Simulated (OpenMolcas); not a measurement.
## Geometry relaxation, with input and output: SiH3 (part 1 of 4)

SiH3, multiplicity 2, SMILES [SiH3], computed with CASSCF/6-31G (OpenMolcas 26.06).

The geometry comes from this level: PBE0-D4/def2-TZVP.

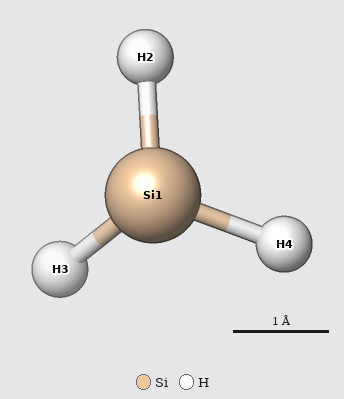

Figure 1. The starting structure (ball-and-stick view, seen at a tilt; atoms are numbered from 1 in the order of the input).

**Input**
```
* H3Si CASSCF
>>> EXPORT MOLCAS_PRINT=2
&GATEWAY
Coord
4
angstrom
Si       0.293780      -0.026900      -0.164030
H        0.559150       0.665300       1.123900
H       -0.224040      -1.401650       0.060130
H       -0.628890       0.763250      -1.019990
Basis=6-31G
Group=NoSym
>>> COPY $CurrDir/step2.RasOrb $Project.RasOrb
>>> EXPORT MOLCAS_MAXITER=40
>>> Do While
&SEWARD
&RASSCF
FileOrb=$Project.RasOrb
Spin=2
Nactel=3 0 0
Inactive=7
Ras2=3
OrbListing=Nothing
OrbAppear=Compact
&SLAPAF
>>> EndDo
```

Hardware: 1 thread of Arm Neoverse V2, 24 GiB of memory available, shared host.

Launch command:
```bash
export MOLCAS_MEM=1860
pymolcas step17.input > step17.log
```

**The program's output**
```
--- Start Module: gateway ---

                                              &GATEWAY

                       available to each process: 1.9 GB of memory, 1 thread

++    Symmetry information:
      ---------------------

                    Character Table for C1

                             E
                    a        1  x, y, xy, Rz, z, xz, Ry, yz, Rx, I
--

++    Basis set information:
      ----------------------

      Basis set label: SI.6-31G.........

      Electronic valence basis set:
      ------------------
      Associated Effective Charge  14.000000 au
      Associated Actual Charge     14.000000 au
      Nuclear Model: Point charge

      Shell  nPrim  nBasis  Cartesian Spherical Contaminant
         s      16       4        X
         p      10       3        X

      Basis set label: H.6-31G.........

      Electronic valence basis set:
      ------------------
      Associated Effective Charge   1.000000 au
      Associated Actual Charge      1.000000 au
      Nuclear Model: Point charge

      Shell  nPrim  nBasis  Cartesian Spherical Contaminant
         s       4       2        X
--

++    Molecular structure info:
      -------------------------

                    ************************************************
                    **** Cartesian Coordinates / bohr, angstrom ****
                    ************************************************

     Center  Label                x              y              z                     x              y              z
        1      SI1              0.555164      -0.050834      -0.309972              0.293780      -0.026900      -0.164030
        2      H2               1.056640       1.257235       2.123863              0.559150       0.665300       1.123900
        3      H3              -0.423374      -2.648735       0.113629             -0.224040      -1.401650       0.060130
        4      H4              -1.188430       1.442333      -1.927502             -0.628890       0.763250      -1.019990

                    ***************************************
                    *    InterNuclear Distances / bohr    *
                    ***************************************

               1 SI1           2 H2            3 H3            4 H4
    1 SI1      0.000000
    2 H2       2.808216        0.000000
    3 H3       2.808214        4.635524        0.000000
    4 H4       2.808215        4.635532        4.635554        0.000000

                    *******************************************
                    *    InterNuclear Distances / angstrom    *
                    *******************************************

               1 SI1           2 H2            3 H3            4 H4
    1 SI1      0.000000
    2 H2       1.486044        0.000000
    3 H3       1.486043        2.453014        0.000000
    4 H4       1.486043        2.453018        2.453030        0.000000

                    **************************************
                    *    Valence Bond Angles / degree    *
                    **************************************
                          Atom centers                 Phi
                      2 H2       1 SI1      3 H3       111.25
                      2 H2       1 SI1      4 H4       111.25
                      3 H3       1 SI1      4 H4       111.25
--

            Nuclear Potential Energy             15.60329600 au

--- Stop Module: gateway /rc=_RC_ALL_IS_WELL_ ---

>>> COPY step2.RasOrb step17.RasOrb

>>> EXPORT MOLCAS_MAXITER = 40

--- Start Module: seward ---

                                              &SEWARD

                       available to each process: 1.9 GB of memory, 1 thread

               SEWARD will generate:
                  Multipole Moment integrals up to order  2
                  Kinetic Energy integrals
                  Nuclear Attraction integrals (point charge)
                  One-Electron Hamiltonian integrals
                  Velocity integrals
                  Orbital angular momentum around (  0.4830  -0.0442  -0.2697 )
                  Velocity quadrupole around (  0.4830  -0.0442  -0.2697 )
                  Two-Electron Repulsion integrals

                   Integrals are discarded if absolute value <: 1.00E-14
                   Integral cutoff threshold is set to       <: 1.00E-16

            Nuclear Potential Energy             15.60329600 au

      Basis set specifications :
      Symmetry species         a
      Basis functions           19

--- Stop Module: seward /rc=_RC_ALL_IS_WELL_ ---

--- Start Module: rasscf ---

                                              &RASSCF

                       available to each process: 1.9 GB of memory, 1 thread

      Header of the ONEINT file:
      --------------------------

      OrdInt status: non-squared

      Cartesian coordinates in angstrom:
      -----------------------------------------------------
      No.  Label        X            Y            Z
      -----------------------------------------------------
       1   SI1        0.29378000  -0.02690000  -0.16403000
       2   H2         0.55915000   0.66530000   1.12390000
       3   H3        -0.22404000  -1.40165000   0.06013000
       4   H4        -0.62889000   0.76325000  -1.01999000
      -----------------------------------------------------
      Nuclear repulsion energy =   15.60329600

++    Wave function specifications:
      -----------------------------

      Number of closed shell electrons          14
      Number of electrons in active shells       3
      Max number of holes in RAS1 space          0
      Max nr of electrons in RAS3 space          0
      Number of inactive orbitals                7
      Number of active orbitals                  3
      Number of secondary orbitals               9
      Spin quantum number                      0.5
      State symmetry                             1
--

++    Orbital specifications:
      -----------------------

      Symmetry species                           1
                                                 a
      Frozen orbitals                            0
      Inactive orbitals                          7
      Active orbitals                            3
      RAS1 orbitals                              0
      RAS2 orbitals                              3
      RAS3 orbitals                              0
      Secondary orbitals                         9
      Deleted orbitals                           0
      Number of basis functions                 19
--

++    CI expansion specifications:
      ----------------------------

      Number of CSFs                             8
      Number of determinants                     9
      Number of root(s) required                 1
      Root chosen for geometry opt.              1
      CI root used                               1

      highest root included in the CI            1
      max. size of the explicit Hamiltonian      8
--

++    Optimization specifications:
      ----------------------------

      RASSCF algorithm: Conventional
      Maximum number of macro iterations       200
      Maximum number of SX iterations          100
      Threshold for RASSCF energy            1.000E-08
      Threshold for max MO rotation          1.000E-01
      Threshold for max BLB element          1.000E-04
      Level shift parameter                  5.000E-01
      Make Quasi-Newton update
--

      The MO-coefficients are taken from the file:
      step17.RasOrb
      Title: RASSCF average (pseudo-natural) orbitals

      Total molecular charge    0.00

      ************************************************************************************************************************
      *                                            Wave function control section                                             *
      ************************************************************************************************************************

                                         RASSCF iterations: Energy and convergence statistics
                                         ----------------------------------------------------

          iter iter root      energy       change     param      element    value   shift minimum  type update hh:mm:ss
 Nr of preliminary CI iterations:   1
        1   1   19    1  -290.57708343    0.00E+00  -5.14E-02    6  10 1 -1.85E-02*  0.15   0.00    SX    NO    0:00:00
        2   1   18    1  -290.57961032   -2.53E-03* -4.25E-02    6  10 1 -7.62E-03*  0.15   0.00    SX    NO    0:00:00
        3   1   18    1  -290.58053956   -9.29E-04* -3.40E-02    6   9 1  5.20E-03*  0.15   0.00    SX    NO    0:00:00
        4   1   16    1  -290.58100471   -4.65E-04*  2.64E-02    6   9 1  3.82E-03*  0.15   0.00    SX    NO    0:00:00
        5   1   15    1  -290.58125617   -2.51E-04*  3.57E-02    6   9 1  2.79E-03*  0.15   2.50    LS   YES    0:00:00
        6   1   13    1  -290.58147537   -2.19E-04*  3.37E-02    6  10 1 -1.60E-03*  0.15   2.04    LS   YES    0:00:00
        7   1   14    1  -290.58155266   -7.73E-05*  7.32E-03    9  12 1  9.40E-04*  0.15   1.11    QN   YES    0:00:00
        8   1   13    1  -290.58156393   -1.13E-05*  5.81E-03    9  12 1  5.46E-04*  0.15   1.81    LS   YES    0:00:00
        9   1   12    1  -290.58156672   -2.80E-06*  1.86E-03    6  17 1 -2.54E-04*  0.15   1.01    QN   YES    0:00:00
       10   1   10    1  -290.58156764   -9.14E-07* -5.23E-04    6  17 1 -1.20E-04*  0.15   1.31    QN   YES    0:00:00
       11   1   10    1  -290.58156774   -1.02E-07* -2.05E-04    9  13 1  2.93E-05   0.15   1.18    QN   YES    0:00:00
       12   1    8    1  -290.58156775   -8.73E-09   1.23E-04    6  14 1 -1.28E-05   0.15   1.33    QN   YES    0:00:00
      Convergence after 12 iterations
       13   1    8    1  -290.58156775   -1.38E-09   1.23E-04    8  17 1  4.53E-06   0.15   1.33    QN   YES    0:00:00

      ************************************************************************************************************************
                                                      Wave function printout:
                       occupation of active orbitals, and spin coupling of open shells (u,d: Spin up or down)
      ************************************************************************************************************************

      Note: transformation to natural orbitals
      has been made, which may change the order of the CSFs.

      printout of CI-coefficients larger than  0.05 for root  1
      energy=    -290.581568
      conf/sym  111     Coeff  Weight
             1  2u0   0.99376 0.98757
             8  0u2   0.10206 0.01042

      Natural orbitals and occupation numbers for root  1
      sym 1:   1.976283   1.000338   0.023379

      ************************************************************************************************************************
      *                                                    Final results                                                     *
      ************************************************************************************************************************

++    Final optimization conditions:
      ------------------------------

      Average CI energy                            -290.58156775
      RASSCF energy for state  1                   -290.58156775
      Super-CI energy                                -0.00000000
      RASSCF energy change                           -0.00000000
      Max change in MO coefficients              -1.659E-04
      Max non-diagonal density matrix element     1.226E-04
      Maximum BLB matrix element                  4.527E-06
      (orbital pair   8,  17 in symmetry   1)
      Norm of electronic gradient            1.014E-05
--

      Final state energy(ies):
      ------------------------

::    RASSCF root number  1 Total energy:   -290.58156775
      Von Neumann Entropy (Root   1) =  0.59196

      Mulliken population analysis for root number:  1
      -----------------------------------------------

++    Molecular charges:
      ------------------

      Mulliken charges per centre
      ---------------------------

                SI1     H2      H3      H4
      Total   13.5092  1.1465  1.1721  1.1721

      N-E      0.4908 -0.1465 -0.1721 -0.1721

      Total electronic charge=   17.000000

      Total            charge=   -0.000000
--

      Expectation values of various properties for root number:  1
      -----------------------------------------------------------

++    Molecular properties:
      ---------------------

      Charge (e):
                      =   -0.0000
      Dipole Moment (debye):
      Origin of the operator (angstrom)=    0.2556   -0.0234   -0.1427
                   X=  2.3038E-01               Y=  4.2500E-02               Z= -1.1751E-03           Total=  2.3427E-01
      Quadrupole Moment (debye*angstrom):
      Origin of the operator (angstrom)=    0.2556   -0.0234   -0.1427
                  XX= -1.6422E+01              XY=  5.0797E-03              XZ= -7.9856E-02              YY= -1.6622E+01
                  YZ=  7.8051E-02              ZZ= -1.6476E+01
      In traceless form (debye*angstrom)
                  XX=  1.2709E-01              XY=  7.6195E-03              XZ= -1.1978E-01              YY= -1.7340E-01
                  YZ=  1.1708E-01              ZZ=  4.6312E-02
--

      Mulliken spin population analysis for root number:  1
      ---------------------------------------------------

++    Molecular charges:
      ------------------

      Mulliken spin population per centre
      ---------------------------

                SI1     H2      H3      H4
      Total    0.9752 -0.0102  0.0175  0.0175

      Total electronic spin=    1.000000
--

      Average orbitals are written to the RASORB file
      Natural orbitals for root   1 are written to the RASORB.1 file
      Spin density orbitals for root   1 are written to the SPDORB.1 file

--- Stop Module: rasscf /rc=_RC_ALL_IS_WELL_ ---

--- Start Module: slapaf ---

                                              &SLAPAF

                       available to each process: 1.9 GB of memory, 1 thread

--- Stop Module: slapaf /rc=_RC_INVOKED_OTHER_MODULE_ ---

--- Start Module: alaska ---

                                              &ALASKA

                       available to each process: 1.9 GB of memory, 1 thread

                     Threshold for contributions to the gradient: 1.000E-07

                    ********************************************
                    * Symmetry Adapted Cartesian Displacements *
                    ********************************************

           Irreducible representation : a
           Basis function(s) of irrep: x, y, xy, Rz, z, xz, Ry, yz, Rx, I

 Basis Label        Type   Center Phase
   1   SI1          x         1     1
   2   SI1          y         1     1
   3   SI1          z         1     1
   4   H2           x         2     1
   5   H2           y         2     1
   6   H2           z         2     1
   7   H3           x         3     1
   8   H3           y         3     1
   9   H3           z         3     1
  10   H4           x         4     1
  11   H4           y         4     1
  12   H4           z         4     1

                     No automatic utilization of translational and rotational invariance of the energy is employed.

 Conventional ERI gradients!

 **************************************************
 *              Molecular gradients               *
 **************************************************

  Irreducible representation: a
 ------------------------------------------------------------------------------------------
                              X                       Y                       Z
```

Cost: the OpenMolcas run behind this (4 atoms in its input) took 10 s of wall time on one thread of Arm Neoverse V2. The machine was shared, so the time is rough.
